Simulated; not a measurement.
The input:

```
crystal:
  lattice:
    - [5.9706335, 0.0, 0.0]
    - [0.0099851, 6.0974755, 0.0]
    - [2.7514282, 0.0702676, 8.9364462]
  atoms:
    - { symbol: Sn, position: [0.638965, 0.017068, 0.677855] }
    - { symbol: Sn, position: [0.139451, 0.484199, 0.675969] }
    - { symbol: Sn, position: [0.31223, 0.022227, 0.346704] }
    - { symbol: Sn, position: [0.812666, 0.476927, 0.345032] }
    - { symbol: Pb, position: [0.98994, 0.010458, 0.007145] }
    - { symbol: Pb, position: [0.490566, 0.489605, 0.005638] }
    - { symbol: S, position: [0.867256, 0.047299, 0.328522] }
    - { symbol: S, position: [0.367682, 0.451718, 0.326133] }
    - { symbol: S, position: [0.504188, 0.01505, 0.986279] }
    - { symbol: S, position: [0.004699, 0.484256, 0.98348] }
    - { symbol: S, position: [0.186115, 0.049557, 0.65982] }
    - { symbol: S, position: [0.686243, 0.451637, 0.657422] }
basis:
  ecutwfc: 420
kpoints:
  mp_grid: { grid: [6, 6, 4] }
  band_path:
    path:
      - [[0.0, 0.0, 0.0], [0.0, 0.5, 0.0]]
      - [[0.5, 0.0, 0.0], [0.0, 0.0, 0.0], [0.0, 0.0, -0.5]]
      - [[-0.5, -0.5, -0.5], [0.0, 0.0, 0.0], [-0.5, 0.0, -0.5]]
      - [[0.0, -0.5, -0.5], [0.0, 0.0, 0.0], [-0.5, 0.5, 0.0]]
    npoints: 10
hamiltonian:
  xc: pbe
scf:
  occupations: { method: gaussian, width: 0.02 }
  n_extra_bands: 30
output:
  forces: true
  stress: true
  eigenvalues: true
  populations: true
  dos: { projected: true, de: 0.02, nscf_kmesh: { grid: [9, 9, 6] } }
  bader: false
  write_density: true
  write_potential: true
  elf: true
  volumetric_format: npy
```

Run as:
```bash
dft run input.yaml --threads 4 --pin off --max-ram 8192MiB --backend cpu --events-out ev --progress --plain --runs-dir out
```

What will the band structure and density of states look like? The path is Γ–X|Y–Γ–Z|R2–Γ–T2|U2–Γ–V2.

The material is gapped. The gap along this path is 0.84 eV and indirect, from the valence-band top at U2 to the conduction-band bottom at V2; the smallest direct gap is 0.96 eV, at V2. The top valence level at U2 is a single band, not degenerate (spin aside). The top valence band spans 1.4 eV and the lowest conduction band 1.9 eV. The direct gaps are 0.96 eV at V2 and 4.18 eV at Γ.

The structure is an invented one, so it need not be a known or stable phase. Spin-orbit coupling is left out, which matters for Pb.

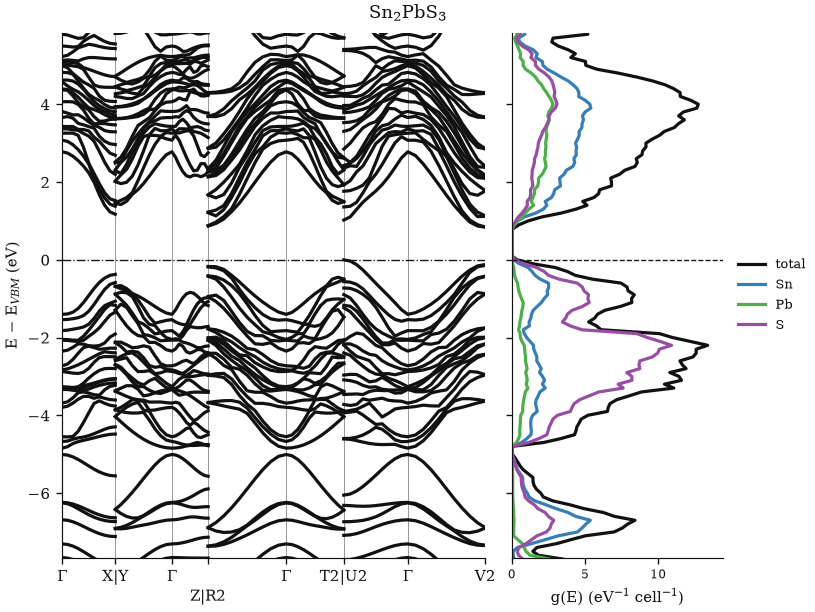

Band structure and density of states. Energies are counted from the top of the valence band. The partial curves are projected on Löwdin-orthogonalised atomic shells.

Cost: the PBE single point behind this (12 atoms in its input) needed 12 min of wall time on 4 threads of Arm Neoverse N1, with a peak memory of 4 GiB. The host was shared, and the program was a development build.
